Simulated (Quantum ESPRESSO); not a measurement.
# puckered GeSe, 1 layer: a series in strain along the first axis, part 2 of 7

Wanted: a table for puckered GeSe, 1 layer against strain along the first axis, and what can be fitted to it.

Quantum ESPRESSO 7.5; plane-wave DFT, PBE, GBRV ultrasoft pseudopotentials.

So far. Step 2 (Variable-cell relaxation of the reference):  The last row is no step: it is a fresh SCF in the final cell with a new plane-wave basis, -0 meV from the row before.

## (3) Relaxation with pw.x, -4 %

Contents of m0.relax.in:

```
&control
  prefix = 'm0.relax'
  outdir = './out'
  pseudo_dir = './pseudo'
  nstep = 40
  forc_conv_thr = 0.0003
  calculation = 'relax'
  tstress = .true.
/
&system
  ibrav = 0
  nat = 4
  ntyp = 2
  ecutwfc = 50
  ecutrho = 250
  occupations = 'smearing'
  smearing = 'fd'
  degauss = 0.002
/
&electrons
  conv_thr = 1e-09
  mixing_beta = 0.4
  electron_maxstep = 120
  mixing_mode = 'plain'
/
&ions
/
ATOMIC_SPECIES
  Ge  72.6300  ge_pbe_v1.4.uspp.F.UPF
  Se  78.9710  se_pbe_v1.uspp.F.UPF
CELL_PARAMETERS angstrom
  4.11531745056000 0.00000000000000 0.00000000000000
  0.00000000000000 3.97134364500000 0.00000000000000
  0.00000000000000 0.00000000000000 17.59600000000000
ATOMIC_POSITIONS crystal
  Ge  0.043850895600 0.000000000000 0.431073223400
  Se  0.456149104400 0.500000000000 0.426184192800
  Se  0.956149104400 0.000000000000 0.573815807200
  Ge  0.543850895600 0.500000000000 0.568926776600
K_POINTS automatic
  8 8 1 0 0 0
```

Launch:

```
$ OMP_NUM_THREADS=1 mpirun -n 4 pw.x -nk 4 -in m0.relax.in > m0.relax.out
```

The log of the run:

```text
[banner, memory and clock lines left out]
Program PWSCF v.7.5 starts
[citation notice left out]

[...]
Message from routine setup:
[...]
bravais-lattice index     =            0
     lattice parameter (alat)  =       7.7768  a.u.
     unit-cell volume          =    1940.6685 (a.u.)^3
     number of atoms/cell      =            4
     number of atomic types    =            2
     number of electrons       =        40.00
     number of Kohn-Sham states=           24
     kinetic-energy cutoff     =      50.0000  Ry
     charge density cutoff     =     250.0000  Ry
     scf convergence threshold =      1.0E-09
     mixing beta               =       0.4000
     number of iterations used =            8  plain     mixing
     energy convergence thresh.=      1.0E-04
     force convergence thresh. =      3.0E-04
     Exchange-correlation= SLA  PW   PBE  PBE
                           (   1   4   3   4   0   0   0)
     nstep                     =           40

[...]
PseudoPot. # 1 for Ge read from file:
     ./pseudo/ge_pbe_v1.4.uspp.F.UPF
     Pseudo is Ultrasoft + core correction, Zval = 14.0
     Generated by new atomic code, or converted to UPF format
     Using radial grid of  873 points,  6 beta functions with:
                l(1) =   0
                l(2) =   0
                l(3) =   1
                l(4) =   1
                l(5) =   2
                l(6) =   2
     Q(r) pseudized with  8 coefficients,  rinner =    1.400   1.400   1.400
                                                       1.400   1.400

     PseudoPot. # 2 for Se read from file:
     ./pseudo/se_pbe_v1.uspp.F.UPF
     Pseudo is Ultrasoft + core correction, Zval =  6.0
     Generated by new atomic code, or converted to UPF format
     Using radial grid of  877 points,  6 beta functions with:
                l(1) =   0
                l(2) =   0
                l(3) =   1
                l(4) =   1
                l(5) =   2
                l(6) =   2
     Q(r) pseudized with  8 coefficients,  rinner =    1.300   1.300   1.300
                                                       1.300   1.300

     atomic species   valence    mass     pseudopotential
     Ge               14.00    72.63000     Ge( 1.00)
     Se                6.00    78.97100     Se( 1.00)

      4 Sym. Ops. (no inversion) found ( 2 have fractional translation)

[...]
number of k points=    25  Fermi-Dirac smearing, width (Ry)=  0.0020
[...]
Dense  grid:   129533 G-vectors     FFT dimensions: (  40,  40, 180)

     Smooth grid:    92687 G-vectors     FFT dimensions: (  36,  36, 150)

     Initial potential from superposition of free atoms

     starting charge      39.9981, renormalised to      40.0000

     negative rho (up, down):  2.117E-04 0.000E+00
     Starting wfcs are   26 randomized atomic wfcs

     per-process dynamical memory:   113.9 Mb

     Self-consistent Calculation

     iteration #  1     ecut=    50.00 Ry     beta= 0.40
     Davidson diagonalization with overlap
     ethr =  1.00E-02,  avg # of iterations =  2.3

     Threshold (ethr) on eigenvalues was too large:
     Diagonalizing with lowered threshold

     Davidson diagonalization with overlap
     ethr =  1.76E-04,  avg # of iterations =  3.0

     negative rho (up, down):  2.229E-04 0.000E+00

     total energy              =    -514.55156754 Ry
     estimated scf accuracy    <       0.06907615 Ry

     iteration #  2     ecut=    50.00 Ry     beta= 0.40
[...]
negative rho (up, down):  2.680E-04 0.000E+00

[...]
total energy              =    -514.56168757 Ry
     estimated scf accuracy    <       0.00828149 Ry

     iteration #  3     ecut=    50.00 Ry     beta= 0.40
[...]
negative rho (up, down):  3.277E-04 0.000E+00

[...]
total energy              =    -514.56181238 Ry
     estimated scf accuracy    <       0.00229796 Ry

     iteration #  4     ecut=    50.00 Ry     beta= 0.40
[...]
negative rho (up, down):  3.469E-04 0.000E+00

[...]
total energy              =    -514.56196845 Ry
     estimated scf accuracy    <       0.00006243 Ry

     iteration #  5     ecut=    50.00 Ry     beta= 0.40
[...]
negative rho (up, down):  3.583E-04 0.000E+00

[...]
total energy              =    -514.56202150 Ry
     estimated scf accuracy    <       0.00000974 Ry

     iteration #  6     ecut=    50.00 Ry     beta= 0.40
[...]
negative rho (up, down):  3.660E-04 0.000E+00

[...]
total energy              =    -514.56202321 Ry
     estimated scf accuracy    <       0.00000068 Ry

     iteration #  7     ecut=    50.00 Ry     beta= 0.40
[...]
negative rho (up, down):  3.706E-04 0.000E+00

[...]
total energy              =    -514.56202342 Ry
     estimated scf accuracy    <       0.00000013 Ry

     iteration #  8     ecut=    50.00 Ry     beta= 0.40
[...]
negative rho (up, down):  3.737E-04 0.000E+00

[...]
total energy              =    -514.56202347 Ry
     estimated scf accuracy    <       0.00000001 Ry

     iteration #  9     ecut=    50.00 Ry     beta= 0.40
[...]
negative rho (up, down):  3.756E-04 0.000E+00

[...]
total energy              =    -514.56202347 Ry
     estimated scf accuracy    <          1.4E-09 Ry

     iteration # 10     ecut=    50.00 Ry     beta= 0.40
[...]
negative rho (up, down):  3.786E-04 0.000E+00

[...]
End of self-consistent calculation

          k = 0.0000 0.0000 0.0000 ( 11599 PWs)   bands (ev):

   -25.2478 -25.2417 -25.2390 -25.2379 -25.2301 -25.2228 -25.2149 -25.2109
   -25.2100 -25.2049 -15.0240 -13.6029  -7.9354  -6.5449  -4.6664  -4.2509
    -4.0913  -2.8382  -2.5181  -1.4416   0.8595   1.9715   2.8050   3.1486

          k = 0.0000 0.1295 0.0000 ( 11617 PWs)   bands (ev):

   -25.2471 -25.2423 -25.2393 -25.2374 -25.2297 -25.2230 -25.2150 -25.2106
   -25.2103 -25.2048 -14.9237 -13.5598  -8.2392  -6.8517  -4.7380  -4.1884
    -3.8753  -2.7534  -2.1885  -1.4823   0.8496   2.4075   2.6260   3.0761

[...]
the Fermi energy is    -0.0881 ev

!    total energy              =    -514.56202348 Ry
     estimated scf accuracy    <          8.6E-11 Ry
     smearing contrib. (-TS)   =      -0.00000000 Ry
     internal energy E=F+TS    =    -514.56202348 Ry

     The total energy is F=E-TS. E is the sum of the following terms:
     one-electron contribution =   -1318.90010945 Ry
     hartree contribution      =     679.40374774 Ry
     xc contribution           =    -175.83812611 Ry
     ewald contribution        =     300.77246434 Ry

     convergence has been achieved in  10 iterations

     negative rho (up, down):  3.786E-04 0.000E+00

     Forces acting on atoms (cartesian axes, Ry/au):

     atom    1 type  1   force =    -0.00934635   -0.00000000   -0.00235712
     atom    2 type  2   force =     0.00934635    0.00000000   -0.00427124
     atom    3 type  2   force =     0.00934635    0.00000000    0.00427124
     atom    4 type  1   force =    -0.00934635    0.00000000    0.00235712

     Total force =     0.019925     Total SCF correction =     0.000031

     Computing stress (Cartesian axis) and pressure

     negative rho (up, down):  3.786E-04 0.000E+00
          total   stress  (Ry/bohr**3)                   (kbar)     P=        7.06
   0.00007741   0.00000000   0.00000000           11.39        0.00        0.00
   0.00000000   0.00005138   0.00000000            0.00        7.56        0.00
   0.00000000   0.00000000   0.00001523            0.00        0.00        2.24

     BFGS Geometry Optimization
     Energy error            =      4.0E-04 Ry
     Gradient error          =      9.3E-03 Ry/Bohr

     number of scf cycles    =   1
     number of bfgs steps    =   0

     energy             new  =    -514.5620234760 Ry

     new trust radius        =       0.0102760825 bohr
     new conv_thr            =       0.0000000010 Ry

ATOMIC_POSITIONS (crystal)
Ge               0.0426490739       -0.0000000000        0.4310023360
Se               0.4573509261        0.5000000000        0.4260557406
Se               0.9573509261        0.0000000000        0.5739442594
Ge               0.5426490739        0.5000000000        0.5689976640

[...]
NEW-OLD atomic charge density approx. for the potential

     negative rho (up, down):  3.785E-04 0.000E+00

     per-process dynamical memory:   119.0 Mb

[...]
!    total energy              =    -514.56239021 Ry
[...]
Total force =     0.016919     Total SCF correction =     0.000046
[...]
number of bfgs steps    =   1
[...]
energy             new  =    -514.5623902054 Ry
[...]
WARNING: bfgs curvature condition failed, Theta= 0.943
     new trust radius        =       0.0113036907 bohr
[...]
!    total energy              =    -514.56272382 Ry
[...]
Total force =     0.013743     Total SCF correction =     0.000022
[...]
number of bfgs steps    =   2
[...]
energy             new  =    -514.5627238178 Ry
[...]
new trust radius        =       0.0169555361 bohr
[...]
!    total energy              =    -514.56309934 Ry
[...]
Total force =     0.009493     Total SCF correction =     0.000008
[...]
number of bfgs steps    =   3
[...]
energy             new  =    -514.5630993391 Ry
[...]
new trust radius        =       0.0254333041 bohr
[...]
!    total energy              =    -514.56341671 Ry
[...]
Total force =     0.004716     Total SCF correction =     0.000011
[...]
number of bfgs steps    =   4
[...]
energy             new  =    -514.5634167060 Ry
[...]
new trust radius        =       0.0173096963 bohr
[...]
!    total energy              =    -514.56349752 Ry
[...]
Total force =     0.003812     Total SCF correction =     0.000005
[...]
number of bfgs steps    =   5
[...]
energy             new  =    -514.5634975192 Ry
[...]
new trust radius        =       0.0060688360 bohr
[...]
!    total energy              =    -514.56351761 Ry
[...]
Total force =     0.003656     Total SCF correction =     0.000014
[...]
number of bfgs steps    =   6
[...]
energy             new  =    -514.5635176144 Ry
[...]
new trust radius        =       0.0066757196 bohr
[...]
!    total energy              =    -514.56354030 Ry
[...]
Total force =     0.003266     Total SCF correction =     0.000003
[...]
number of bfgs steps    =   7
[...]
energy             new  =    -514.5635402972 Ry
[...]
new trust radius        =       0.0100135794 bohr
[...]
Self-consistent Calculation

     iteration #  1     ecut=    50.00 Ry     beta= 0.40
     Davidson diagonalization with overlap
     ethr =  1.00E-06,  avg # of iterations =  3.0

     Threshold (ethr) on eigenvalues was too large:
     Diagonalizing with lowered threshold

     Davidson diagonalization with overlap
     ethr =  5.78E-09,  avg # of iterations =  5.3

     negative rho (up, down):  3.751E-04 0.000E+00

     total energy              =    -514.56356906 Ry
     estimated scf accuracy    <       0.00000170 Ry

[...]
iteration #  7     ecut=    50.00 Ry     beta= 0.40
[...]
negative rho (up, down):  3.735E-04 0.000E+00

[...]
End of self-consistent calculation

          k = 0.0000 0.0000 0.0000 ( 11599 PWs)   bands (ev):

   -25.2762 -25.2726 -25.2694 -25.2684 -25.2649 -25.2565 -25.2506 -25.2475
   -25.2452 -25.2410 -14.8965 -13.4986  -7.8833  -6.6359  -4.5473  -4.1535
    -4.0721  -2.6554  -2.6233  -1.5286   0.8964   2.3532   3.1063   3.1805

          k = 0.0000 0.1295 0.0000 ( 11617 PWs)   bands (ev):

   -25.2755 -25.2731 -25.2697 -25.2679 -25.2645 -25.2568 -25.2507 -25.2469
   -25.2457 -25.2409 -14.7982 -13.4583  -8.1709  -6.9110  -4.6184  -4.0981
    -3.8429  -2.6730  -2.1931  -1.5711   0.8876   2.7244   2.7468   3.0567

[...]
the Fermi energy is    -0.0345 ev

!    total energy              =    -514.56356930 Ry
     estimated scf accuracy    <          2.4E-12 Ry
     smearing contrib. (-TS)   =      -0.00000000 Ry
     internal energy E=F+TS    =    -514.56356930 Ry

     The total energy is F=E-TS. E is the sum of the following terms:
     one-electron contribution =   -1316.74568039 Ry
     hartree contribution      =     678.32266098 Ry
     xc contribution           =    -175.80349451 Ry
     ewald contribution        =     299.66294461 Ry

     convergence has been achieved in   7 iterations

     negative rho (up, down):  3.735E-04 0.000E+00

     Forces acting on atoms (cartesian axes, Ry/au):

     atom    1 type  1   force =     0.00067863    0.00000000    0.00138747
     atom    2 type  2   force =    -0.00067863    0.00000000   -0.00080761
     atom    3 type  2   force =    -0.00067863    0.00000000    0.00080761
     atom    4 type  1   force =     0.00067863   -0.00000000   -0.00138747

     Total force =     0.002645     Total SCF correction =     0.000010

     Computing stress (Cartesian axis) and pressure

     negative rho (up, down):  3.735E-04 0.000E+00
          total   stress  (Ry/bohr**3)                   (kbar)     P=        3.38
   0.00003820   0.00000000   0.00000000            5.62        0.00        0.00
   0.00000000   0.00003296   0.00000000            0.00        4.85        0.00
   0.00000000   0.00000000  -0.00000225            0.00        0.00       -0.33

     Energy error            =      2.9E-05 Ry
     Gradie
```

Elapsed: 7.2 min, on 4 MPI ranks of Arm Neoverse V2, shared host; peak memory 0.94 GiB.

The steps of the relaxation:

```tsv
step	energy less that of the first step (eV)	largest force (eV/Å)
1	0.0000	0.2642
2	-0.0050	0.2256
3	-0.0095	0.1844
4	-0.0146	0.1274
5	-0.0190	0.0687
6	-0.0201	0.0688
7	-0.0203	0.0660
8	-0.0206	0.0571
9	-0.0210	0.0397
10	-0.0214	0.0409
11	-0.0215	0.0413
12	-0.0217	0.0355
13	-0.0218	0.0220
14	-0.0219	0.0111
15	-0.0219	0.0025
```

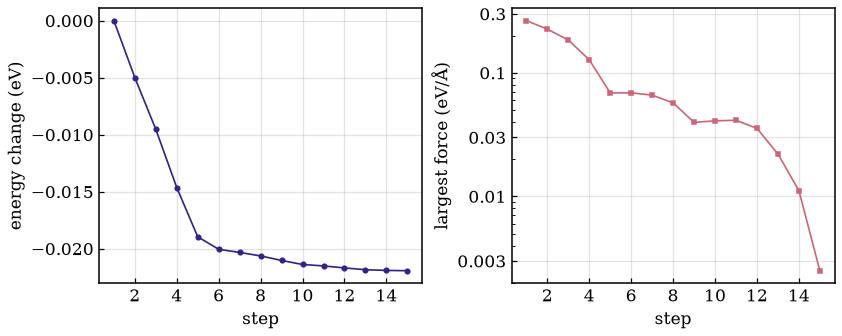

Energy and largest force along the relaxation.

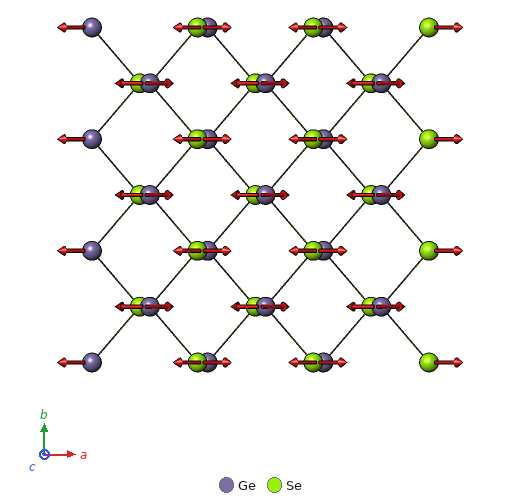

Displacements in the relaxation, exaggerated; the longest in the cell stands for 0.06 Å. 3×3×1 cells are drawn. Some periodic images of atoms are drawn too.

The atoms that moved most (Å):

```tsv
atom	dx	dy	dz	length
Se3	0.043	0.000	0.036	0.056
Se2	0.043	0.000	-0.036	0.056
Ge4	-0.043	0.000	-0.022	0.048
Ge1	-0.043	0.000	0.022	0.048
```

Final coordinates:

```xyz
4
Lattice="4.1153 0.0000 0.0000 0.0000 3.9713 0.0000 0.0000 0.0000 17.5960" Properties=species:S:1:pos:R:3
Ge    0.1374    0.0000    7.6072
Se    1.9202    1.9857    7.4631
Se    3.9779    0.0000   10.1329
Ge    2.1951    1.9857    9.9888
```

The relaxation lowers the energy by 5 meV an atom.

Numbers from this step:

```
free energy  : -7000.9949 eV
Fermi energy : -0.0419 eV
```

[end of part 2 of 7]

[Logs are printed without paths, hosts, clocks, repeated set-up lines and the standing remarks that a program may print on its own settings, such as how far it seeks lower states.]

[Hosts, paths, dates, database ids (printed as entryN), source tags and the programs' standing remarks are cut or masked in the printed files.]

[Maps of the electrostatic potential energy from the unnamed code leave out the sawtooth potential of an applied field or a dipole correction, so their vacuum need not be flat; planar profiles and work functions include it.]
